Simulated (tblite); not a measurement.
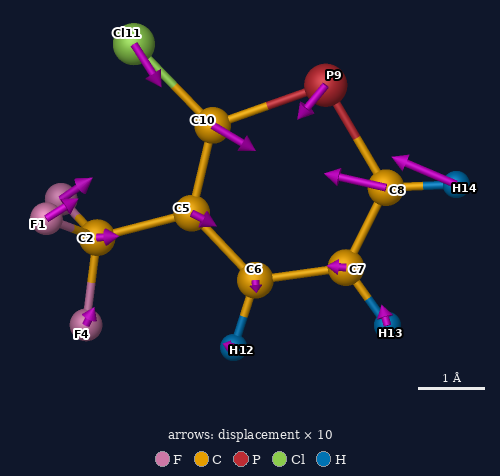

A relaxation of C6H3ClF3P. The starting structure is drawn; purple arrows show the displacements, magnified 10 times. The two geometries are superimposed by the best rigid fit.

A ball-and-stick model, seen at a tilt.

Level of theory: GFN2-xTB geometry optimisation, gas phase (tblite 0.8.0). 

Question: Describe the change and its energy.

Answer: The atom that moves furthest after the best rigid fit is an H atom (0.11 Å). By element the largest moves are H 0.11 Å, C 0.10 Å, Cl 0.08 Å, P 0.07 Å, F 0.06 Å. Some distances before and after: C–P 1.857 → 1.749 Å, C–P 1.824 → 1.733 Å, C–C 1.412 → 1.384 Å, C–F 1.363 → 1.341 Å. Bond angles that change, for instance: C–C–P 123.1° → 126.1°, C–C–H 116.4° → 118.9°, C–C–Cl 122.4° → 119.9°. After 22 geometry steps the energy has fallen by 32.8 kJ/mol.
